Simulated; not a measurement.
CH$_{7}$NOSi (SMILES C[SiH](N)O)

```yaml
atoms:
  - { symbol: C, position_ang: [-1.1346, 0.8868, 0.2400] }
  - { symbol: Si, position_ang: [-0.0095, -0.5999, 0.1277] }
  - { symbol: N, position_ang: [1.6094, -0.0045, 0.1475] }
  - { symbol: O, position_ang: [-0.2459, -1.5082, -1.2396] }
  - { symbol: H, position_ang: [-2.1772, 0.5865, 0.1112] }
  - { symbol: H, position_ang: [-1.0552, 1.3818, 1.2120] }
  - { symbol: H, position_ang: [-0.9059, 1.6266, -0.5326] }
  - { symbol: H, position_ang: [-0.3270, -1.5745, 1.2067] }
  - { symbol: H, position_ang: [2.3946, -0.6303, 0.2533] }
  - { symbol: H, position_ang: [1.8156, 0.9000, 0.5443] }
  - { symbol: H, position_ang: [0.1010, -1.1213, -2.0499] }
```

All numbers below come from RKS PBE0/def2-mTZVP.

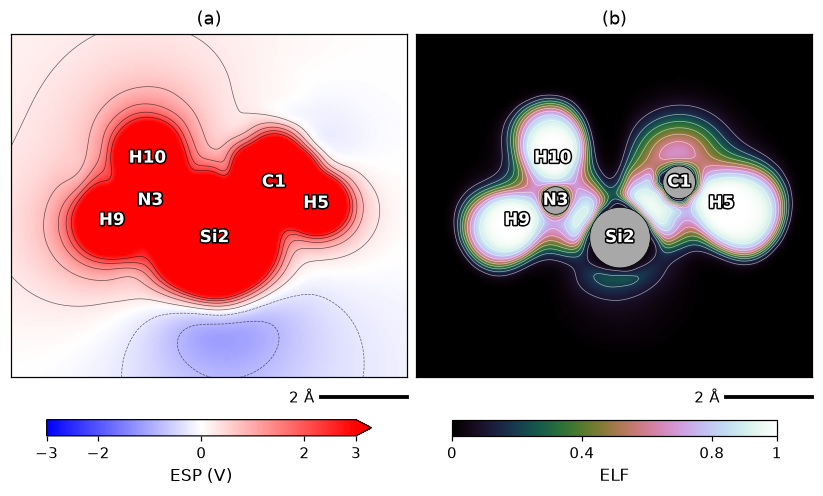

Figure 1. (a) electrostatic potential; (b) electron localisation function on the plane of atoms Si2, C1 and H5. Grey discs cover the atomic cores in the ELF map.

Q: Read the bonding off the picture.

A:
- The plane passes through C, Si, N and H nuclei.
- Si–N (1.73 Å): the ELF peaks at about 0.90 between the atoms; a polar covalent bond.
- C–Si (1.87 Å): the ELF peaks at about 0.95 between the atoms, as expected for a covalent bond.
- N–H (1.01 Å): the ELF climbs to about 1 towards the hydrogen, as it does in any bond to H; a covalent bond by its length.
- C–H (1.09 Å): the ELF climbs to about 1 towards the hydrogen; an ordinary covalent bond to hydrogen.
- In this plane, outside the dense part of the molecule, the potential is most negative (−1.1 V) near O4, which lies off the plane.

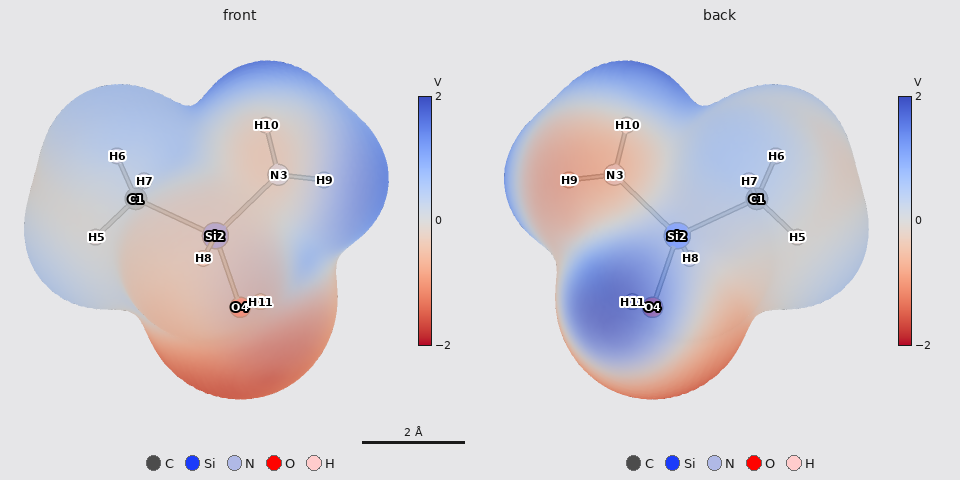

Figure 2. The molecular electrostatic potential painted on the density surface at 0.001 e/bohr³, seen from the front and from behind; red is negative and blue positive.

Q: Describe the electrostatic potential map.

A: The most negative region (about −1.5 V) lies over O4, the most positive (about +1.7 V) over H11. O4 is a likely acceptor of a hydrogen bond.

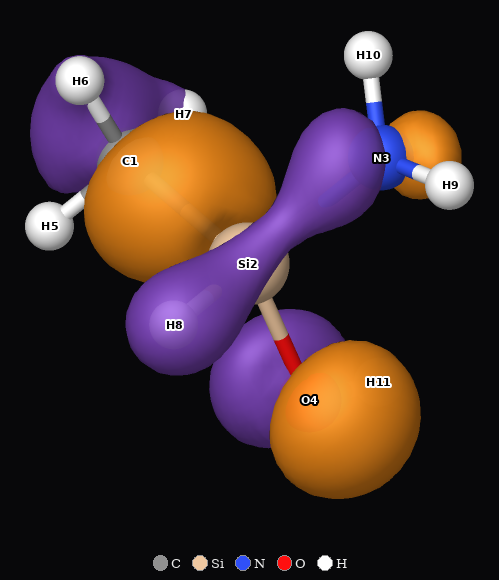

Figure 3. The HOMO−1 at ±0.15 Å⁻³ᐟ² (orange and purple are the two phases), seen at a tilt.

Q: Describe this orbital and give its energy.

A: By Hirshfeld shares it lies mainly on O4 (about 35 %), C1 (about 25 %), Si2 (about 15 %) and N3 (about 10 %). Its energy is −8.39 eV.

The PBE0/def2-mTZVP relaxation behind this (11 atoms in its input) needed 32 s of wall time on 2 threads of Arm Neoverse V1, with a peak memory of 0.21 GiB. Command: `dft run input.yaml --threads 2 --pin off --max-ram 3072MiB --backend cpu --events-out ev --progress --plain --runs-dir out`. The host was shared, so the time is rough. The program was a development build.
